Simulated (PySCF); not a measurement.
## C6H9Cl: excited-state calculation

C6H9Cl (1-chlorocyclohexene), computed with TDDFT PBE0/Sadlej pVTZ, vertical, IEF-PCM dichloromethane (non-equilibrium linear response), core orbitals frozen in the response (PySCF 2.14.0).

The geometry comes from this level: GFN2-xTB. It belongs to a series of runs on one base structure; here: solvent dichloromethane; PBE0/Sadlej pVTZ; 1 states; aux def2-universal-jkfit.

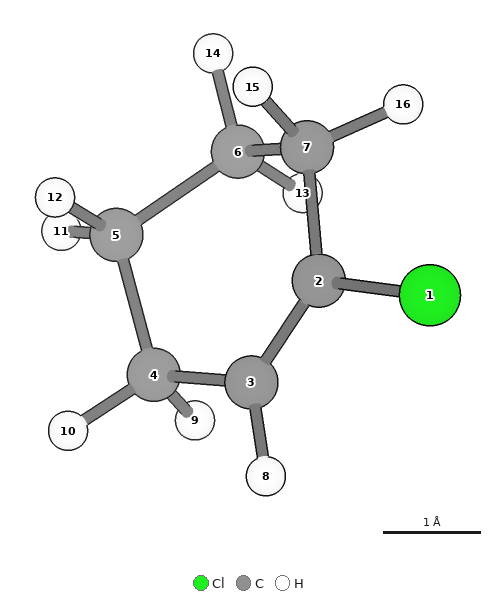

Figure 1. The structure as given in the input (ball-and-stick view, seen at a tilt; atoms are numbered from 1 in the order of the input).

**Summary**

```csv
quantity,value
outcome,converged
total energy,−693.874472 hartree
HOMO,−6.84 eV
LUMO,−0.02 eV
dipole moment,2.92 D
mean polarisability,111.02 a.u.
lowest singlet excitation,5.82 eV
hardware,"1 CPU thread, shared host"
wall time,69 s
peak memory,1.2 GiB
```

**Remarks**

Settings chosen away from the usual ones: solvent dichloromethane; PBE0/Sadlej pVTZ; 1 states; aux def2-universal-jkfit.

**The input**
```
{"job": {"kind": "uv", "xc": "PBE0", "basis": "Sadlej pVTZ", "solvent": "dichloromethane", "nstates": 1, "ntriplets": 2, "tda": false, "scf": {"aux": "def2-universal-jkfit"}}, "charge": 0, "multiplicity": 1}
Cl     2.707291     1.674841     0.478488
C      1.201818     0.840764     0.220580
C      0.079932     1.521801     0.056615
C     -1.239628     0.852309    -0.180451
C     -1.065108    -0.609026    -0.583547
C     -0.068643    -1.288159     0.348890
C      1.310504    -0.650372     0.188474
H      0.076824     2.600690     0.102576
H     -1.831743     0.917741     0.738332
H     -1.786484     1.396993    -0.953425
H     -2.028283    -1.120599    -0.548396
H     -0.691343    -0.661949    -1.607730
H     -0.405446    -1.172117     1.380652
H     -0.006827    -2.355378     0.131075
H      1.756714    -0.952431    -0.764358
H      1.982822    -0.986164     0.980814
```

The first line tells a small driver script what to run in PySCF; the rest is the geometry in Å.

Launch command:
```bash
OMP_NUM_THREADS=1 python <driver script> task.json out
```

**Log**
```
final grid: 127344 points
cycle   1  E = -693.8374218195  dE =  9.156e-01  |g| = 3.777e-01  |ddm| = 4.654e+01
cycle   2  E = -693.8254761156  dE =  1.195e-02  |g| = 4.388e-01  |ddm| = 7.344e+00
cycle   3  E = -693.8730181709  dE = -4.754e-02  |g| = 7.399e-02  |ddm| = 3.422e+00
cycle   4  E = -693.8740463094  dE = -1.028e-03  |g| = 4.088e-02  |ddm| = 6.648e-01
cycle   5  E = -693.8744547383  dE = -4.084e-04  |g| = 8.373e-03  |ddm| = 2.554e-01
cycle   6  E = -693.8744712407  dE = -1.650e-05  |g| = 1.870e-03  |ddm| = 5.608e-02
cycle   7  E = -693.8744719432  dE = -7.024e-07  |g| = 5.189e-04  |ddm| = 2.007e-02
cycle   8  E = -693.8744720084  dE = -6.526e-08  |g| = 1.557e-04  |ddm| = 7.113e-03
cycle   9  E = -693.8744720152  dE = -6.737e-09  |g| = 2.319e-05  |ddm| = 1.756e-03
cycle  10  E = -693.8744720153  dE = -1.371e-10  |g| = 5.841e-06  |ddm| = 2.766e-04
converged SCF energy = -693.8744720153

Static polarisability (au): isotropic 111.020, principal 87.389 110.407 135.264

Singlet excitations
state   eV       nm        f      main configurations
  1   5.8237    212.9   0.01705   H->L 0.81, H->L+1 0.08

Triplet excitations (Tamm-Dancoff, eV): 4.1616 5.6407
```

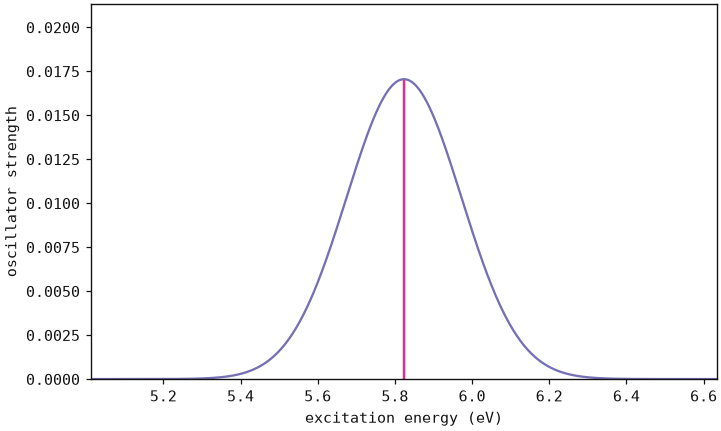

Figure 2. Computed excitations as sticks (degenerate states added up, dark ones marked on the axis), with a Gaussian envelope of 0.35 eV full width at half maximum, scaled to the tallest. Of the 1 states the lowest lies at 5.82 eV (f = 0.017); the strongest line is at 5.82 eV, or 213 nm (f = 0.017).

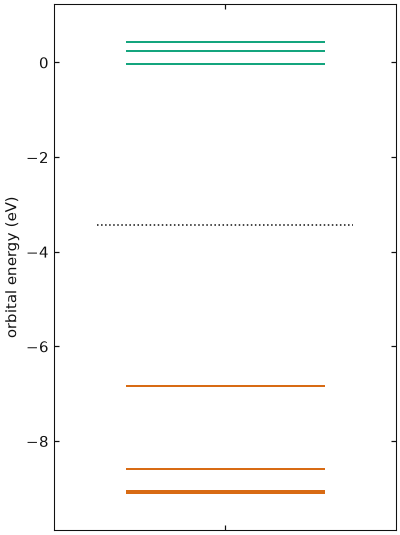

Figure 3. Orbital energies near the frontier; the dotted line parts filled from empty levels, and levels within 0.02 eV of each other stand side by side. Highest filled −6.84 eV, lowest empty −0.02 eV, 6.82 eV apart.

Hardware used: one thread of Arm Neoverse N1. The machine was shared with other jobs.
